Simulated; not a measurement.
The Am¹⁰⁺ ion in the configuration [Xe] 4f14 5d10 6s2 6p5 (6p1/2: 2, 6p3/2: 3). Theory: Dirac Kohn-Sham, PBEsol, spin-unpolarised, spherical densities, finite nucleus (computed with the in-house radial solver).

```
Z 95
configuration [Hg] 6p5
relativity Dirac
functional pbe_sol,pbe_sol
spin unpolarised
j_filling energy
nucleus finite rms 5.9048 fm
c 137.035999084
```

Wanted: the large and small radial components of the 6s1/2 spinor.

The spinor has κ = −1: the large component has l = 0 and 5 radial nodes (r = 0.0145, 0.0602, 0.155, 0.339 and 0.722 bohr), the small one has l = 1. The small component carries 0.045 % of the norm; ⟨r⟩ = 1.24 bohr and the eigenvalue is −193.0 eV.

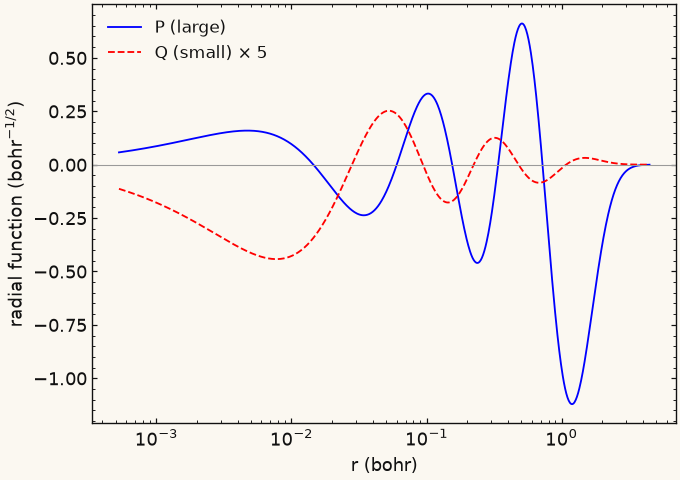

Time and hardware: the run behind this took 0.13 s on one thread (processor not recorded).
